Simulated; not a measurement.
# Calculations on SiNH₃SO

### Relaxation

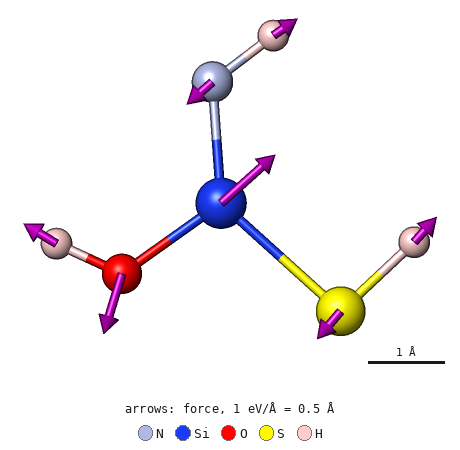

Starting geometry of SiNH₃SO with the computed forces as purple arrows. The picture is a ball-and-stick view, seen face on.

The run was meant to prepare an end point of a later path (torsion) calculation, from a guessed geometry; whether the relaxed structure still is that end point isn't judged here.

The calculation used RKS PBE/def2-SVP. Settings: no spin polarisation; force threshold 0.015 eV/Å; at most 40 steps.

Question: What follows when this structure is relaxed?

Answer: It isn't relaxed: the largest force vector, on the Si atom, is 1.93 eV/Å. The final displacements follow the starting forces only in part (cosine between the two patterns 0.51). Over 6 accepted moves (7 points after the start) the energy falls by 0.091 eV. Largest force component: 1.3 eV/Å at the start, 0.0059 eV/Å at the end. The line search rejected the trial step at point 6 of the run, counted from 0. The largest move after the best rigid fit is that of an H atom, 0.071 Å. By element the largest moves are H 0.071 Å, O 0.055 Å, N 0.026 Å, S 0.022 Å, Si 0.021 Å. Near-neighbour distances that change, for instance: O–Si 1.604 → 1.660 Å, H–S 1.329 → 1.363 Å, H–O 0.953 → 0.976 Å, H–N 1.007 → 1.026 Å. Among the angles between lasting bonds that change: Si–O–H 119.5° → 112.2°. Cost: 50 s on 1 thread of Intel(R) Xeon(R) Platinum 8488C (Sapphire Rapids), with other jobs on the host, peak memory 0.15 GiB.

### Relaxation

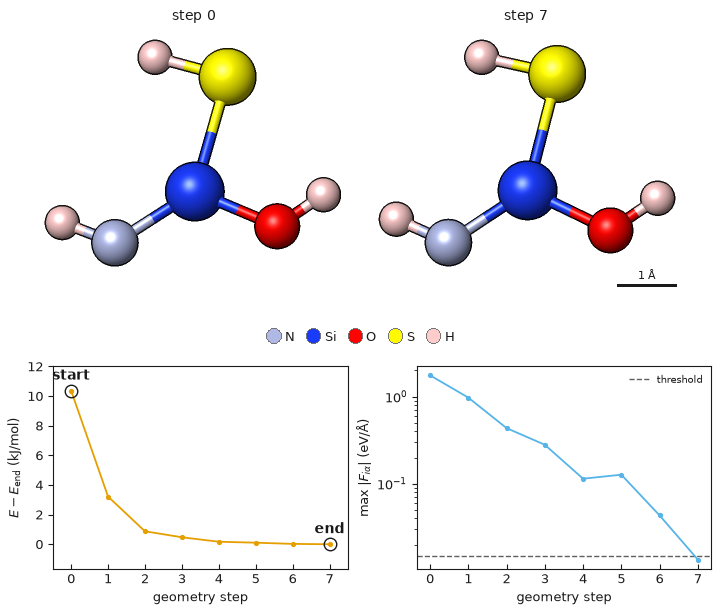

First and last geometry of a relaxation of SiNH3SO, with the history of the run. Style: ball-and-stick. Shown at a tilt.

The run was meant to prepare an end point of a later path (torsion) calculation, from a guessed geometry; whether the relaxed structure still is that end point isn't judged here.

Theory: RKS PBE/def2-SVP.

Input file:
```yaml
crystal:
  periodic: [false, false, false]
  atoms:
    - { symbol: "N", position_ang: [-0.82844, 1.24471, 0.50367] }
    - { symbol: Si, position_ang: [0.08732, -0.03699, 0.15652] }
    - { symbol: O, position_ang: [1.0272, -0.71391, 1.26588] }
    - { symbol: S, position_ang: [0.45878, -1.25663, -1.55613] }
    - { symbol: H, position_ang: [-1.42695, 1.69276, -0.17157] }
    - { symbol: H, position_ang: [1.55728, -1.47136, 1.03369] }
    - { symbol: H, position_ang: [-0.36557, -0.57697, -2.34626] }
basis:
  gaussian: { orbitals: def2-SVP }
hamiltonian:
  xc: pbe
relax:
  f_tol: 0.015
  max_steps: 40
```

Run as
```bash
dft run input.yaml --threads 1 --pin off --max-ram 2048MiB --backend cpu --events-out ev --progress --plain --runs-dir out
```

Did the run converge, and what did it change?

It converged. After 7 geometry steps the energy has fallen by 10.4 kJ/mol. Largest force component: 1.8 eV/Å at the start, 0.013 eV/Å at the end. The largest move after the best rigid fit is that of H7, 0.092 Å. By element the largest moves are H 0.092 Å, O 0.080 Å, S 0.068 Å, N 0.027 Å, Si 0.024 Å. Among the contacts that change: Si2–O3 1.604 → 1.658 Å, S4–H7 1.329 → 1.362 Å, Si2–S4 2.135 → 2.155 Å, N1–H5 1.007 → 1.027 Å. Bond angles that change, for instance: O3–Si2–S4 102.2° → 106.7°, Si2–N1–H5 123.1° → 119.1°, N1–Si2–O3 121.3° → 117.6°. Cost: 37 s on 1 thread of Intel(R) Xeon(R) Platinum 8488C (Sapphire Rapids), with other jobs on the host, peak memory 0.15 GiB.

### Path

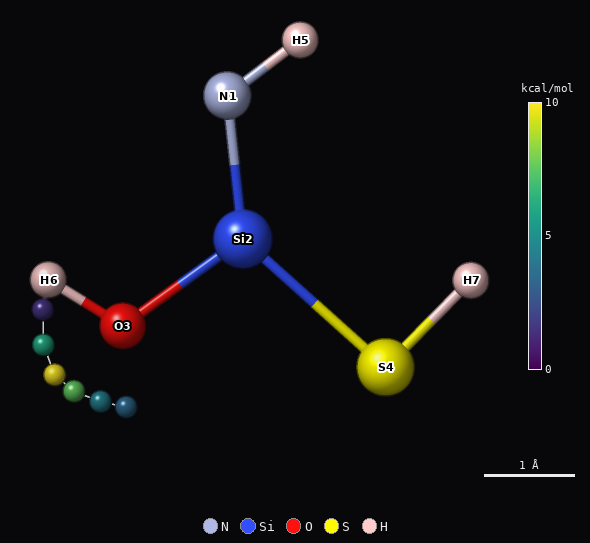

A nudged-elastic-band calculation for SiNH3SO. Images are numbered from 0 (start) to 6 (end). The start is drawn whole; smaller spheres mark the moving atoms (H) in the later images, joined by lines and coloured by the energy of the image relative to the start. A ball-and-stick model, seen face on.

Theory: RKS PBE/def2-SVP. Set-up: 5 movable images; climbing image; force threshold 0.05 eV/Å; iteration limit 52; starting path by image-dependent pair potential.

> What moves, how far, and at what cost in energy?

The motion is an in-plane inversion: the angle Si2–O3–H6 opens from 112° to 177° on the way and closes on the other side (117° at the end). No bond forms or breaks between the ends. Among the angles between lasting bonds that change up to the highest image: Si2–O3–H6 112.2° → 176.8°, Si2–N1–H5 121.4° → 117.0°. The highest point, image 3, lies 10.0 kcal/mol above the start and 6.6 kcal/mol above the end; the end is at +3.4 kcal/mol relative to the start. The band converged in 7 iterations. The largest component of the band force went from 1.2 to 0.04 eV/Å. The climbing image converged on the top of the path. Its vibrational analysis gives 2 imaginary modes over 30i cm⁻¹, so it isn't confirmed as a transition state.

The run took 59 s on 1 thread of Intel(R) Xeon(R) Platinum 8488C (Sapphire Rapids), with other jobs on the host, peak memory 0.15 GiB.
